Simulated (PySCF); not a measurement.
```xyz
20

C    -2.2076    0.6474   -0.3103
C    -0.7624    0.9428    0.0871
C     0.0680   -0.3200    0.1880
C    -0.3115   -1.2334    1.3307
C     0.6013   -0.9319   -1.0544
C     1.5775   -0.2552   -0.1068
C     2.1976    0.9877   -0.5319
O     1.8286    1.7818   -1.3366
Cl    3.7263    1.2841    0.3382
H    -2.2364    0.0649   -1.2280
H    -2.7414    1.5795   -0.4766
H    -2.7264    0.0943    0.4683
H    -0.7488    1.4611    1.0490
H    -0.3258    1.6074   -0.6583
H    -1.3259   -1.6006    1.1907
H    -0.2674   -0.6981    2.2771
H     0.3537   -2.0912    1.3851
H     0.6671   -2.0061   -1.1362
H     0.4234   -0.4213   -1.9890
H     2.2048   -0.8825    0.5108
```

Geometry: GFN2-xTB.

Method: PBE0/pcSseg-1, SCF density, gas phase, non-relativistic (PySCF).

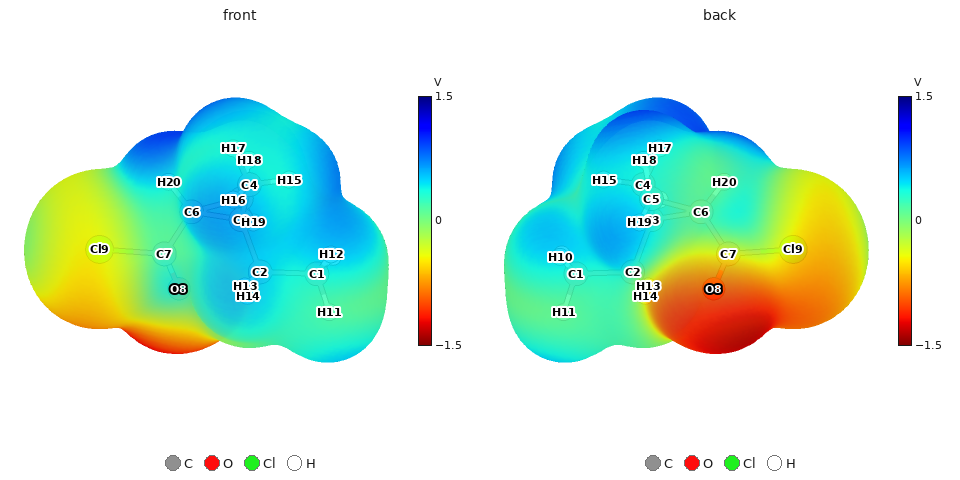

C$_{7}$H$_{11}$ClO. The molecular electrostatic potential painted on the density surface at 0.001 e/bohr³, seen from the front and from behind; the colour scale runs from red (negative) to blue (positive).

Describe the electrostatic potential map.

Answer. The most negative region (about −1.3 V) lies over O8, the most positive (about +0.9 V) over C6, H17, H18 and H20. O8 is a likely acceptor of a hydrogen bond.

How polar is the molecule by this calculation?

Answer. Its dipole moment is 3.73 D.

The PBE0/pcSseg-1 NMR shielding run behind this (20 atoms in its input) took 2.1 min of wall time on one thread of AMD EPYC, with a peak memory of 1 GiB. The host was shared with other jobs, which can slow a run.
